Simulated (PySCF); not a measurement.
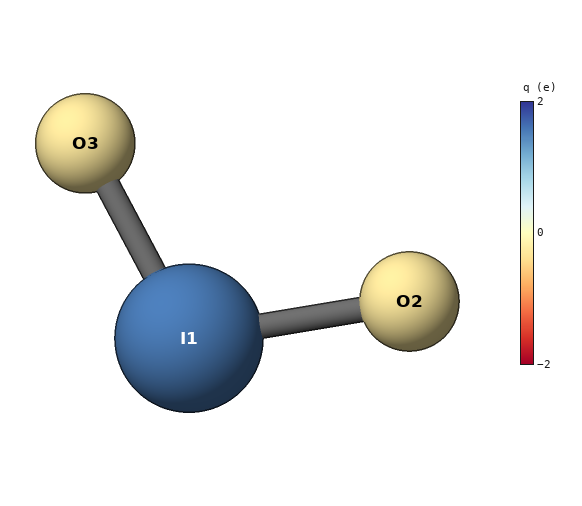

Atoms are coloured by their Mulliken charges. Charge +1, singlet. Computed geometry: PBE0/x2c-TZVP (spin-free X2C) optimisation. Level of theory: RKS-based PBE0, I x2c-TZVPall, O x2c-TZVPall; spin-free X2C-1e, Gaussian nucleus; density fitting (PySCF 2.14.0).

List the Mulliken charges.

```
atom  value (e)
  I1       1.53
  O2      −0.27
  O3      −0.27
```

Mulliken values depend strongly on the basis set and can even reverse the polarity of a bond.

Run time: the PySCF run behind this (3 atoms in its input) took 33 s (wall time) on 4 threads (processor not recorded).
